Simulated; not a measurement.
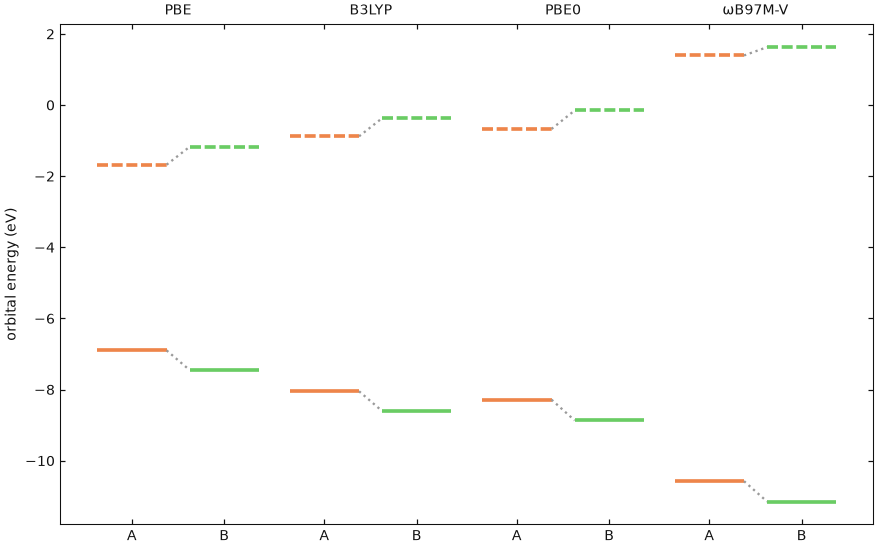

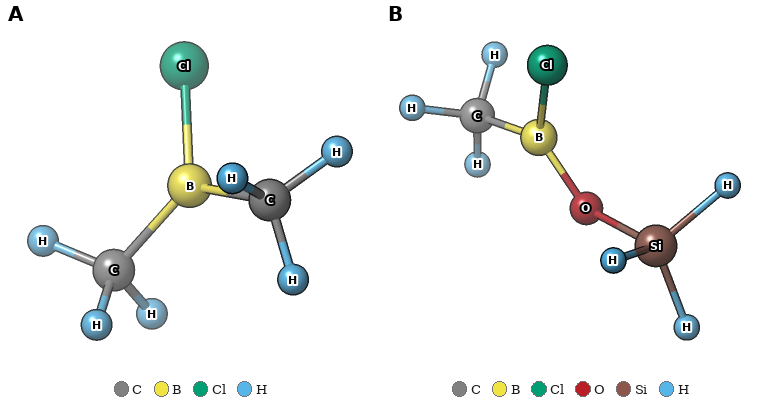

One change: A, C₂H₆BCl (SMILES CB(C)Cl), becomes B, CH₆BClOSi (SMILES CB(Cl)O[SiH3]). CH₃ on B is replaced by SiH₃O (bound through O). HOMO (solid) and LUMO (dashed) computed in def2-TZVPP at PBE0-D4/def2-TZVP geometries, both minima by their frequencies, gas phase. Empty levels above zero depend strongly on the basis.

Q: What does the change do to HOMO and LUMO?

A: PBE: the HOMO falls by 0.55 eV, the LUMO rises by 0.50 eV, and the separation goes from 5.22 to 6.28 eV. B3LYP: the HOMO falls by 0.56 eV, the LUMO rises by 0.51 eV, and the separation goes from 7.17 to 8.24 eV. PBE0: the HOMO falls by 0.58 eV, the LUMO rises by 0.52 eV, and the separation goes from 7.61 to 8.71 eV. ωB97M-V: the HOMO falls by 0.57 eV, the LUMO rises by 0.23 eV, and the separation goes from 11.97 to 12.78 eV.

Q: Do the functionals agree on the effect?

A: They agree on the direction for both levels; the HOMO shift lies between −0.58 and −0.55 eV and the LUMO shift between 0.23 and 0.52 eV, while the separations themselves differ by up to 6.7 eV between functionals.

Note: one conformer of each flexible molecule.
